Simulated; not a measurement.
# Electron bands of HfS₂

A single layer of HfS₂ with a hexagonal cell, 2.9 Å from its lowest to its highest nuclei; a = 3.598 Å in the plane. The bands below were computed with PBEsol (a plane-wave cutoff of 420 eV and 6 × 6 × 1 k-points). Dots are the computed points. Zero is the top of the valence band.

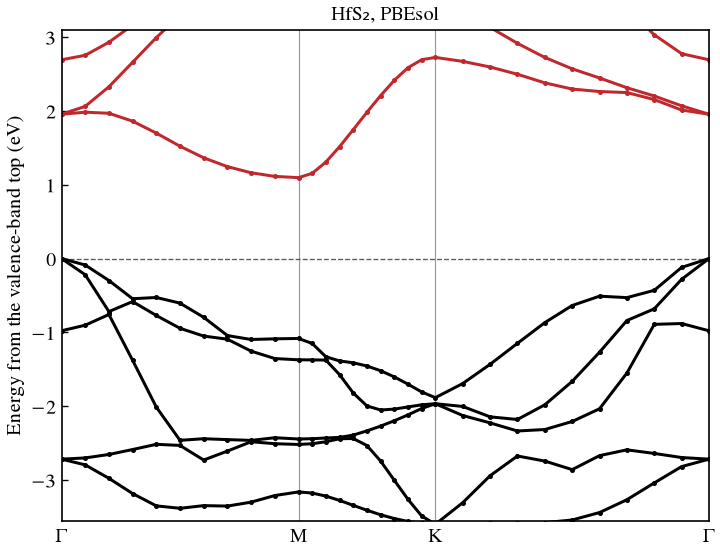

On the lines shown, the highest filled state is at Γ, the lowest empty one at M. The gap between them is 1.10 eV and indirect; the smallest vertical gap is 1.95 eV, at Γ. Gaps from PBEsol tend to fall short of measured ones, often by a third or more. Spin–orbit coupling is left out.

| point | highest filled (eV) | lowest empty (eV) | difference (eV) |
| --- | --- | --- | --- |
| Γ | 0.00 | 1.95 | 1.95 |
| M | −1.08 | 1.10 | 2.18 |
| K | −1.88 | 2.72 | 4.61 |

Run time: 11 s on 4 threads of Arm Neoverse V1, shared host (SCF and bands, PBEsol, HfS2, 3 atoms, k-mesh 6×6×1, cutoff 420 eV).
